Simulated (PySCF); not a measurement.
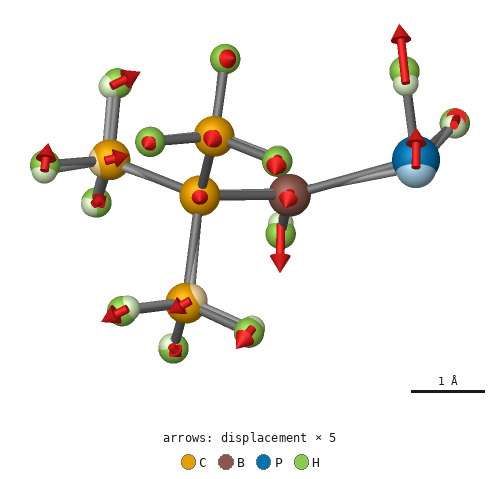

This is a relaxation of C4H12BP. The starting structure is drawn faded, the final one solid; red arrows show the displacements, 5 times their true length. The two geometries are superimposed by the best rigid fit.

The picture is a ball-and-stick view, seen from a free direction.

The start comes from GFN2-xTB. Its atoms were then displaced at random by about 0.01 Å.

These are results of PBE0-D3(BJ)/def2-SVP geometry optimisation, gas phase in PySCF 2.14.0, density-fitted response routines, not measurements. 

### Which element moves most?

Hydrogen: up to 0.18 Å, against 0.12 Å for phosphorus.

### What did the optimiser do to the structure, and how much energy did it gain?

Over 7 geometry steps the energy falls by 5.96 kcal/mol. The atom that moves furthest after the best rigid fit is an H atom (0.18 Å). By element the largest moves are H 0.18 Å, P 0.12 Å, C 0.07 Å, B 0.07 Å. Near-neighbour distances that change, for instance: C–H 1.051 → 1.102 Å, B–H 1.163 → 1.213 Å, H–P 1.381 → 1.420 Å, C–H 1.074 → 1.102 Å. Bond angles that change, for instance: H–C–H 104.0° → 107.6°, H–P–H 96.3° → 99.4°, C–C–B 112.2° → 109.1°.

The PBE0-D3(BJ)/def2-SVP geometry optimisation behind this (18 atoms in its input) needed 2 min of wall time on one thread of Arm Neoverse N1, with a peak memory of 0.61 GiB. The host was shared with other jobs.
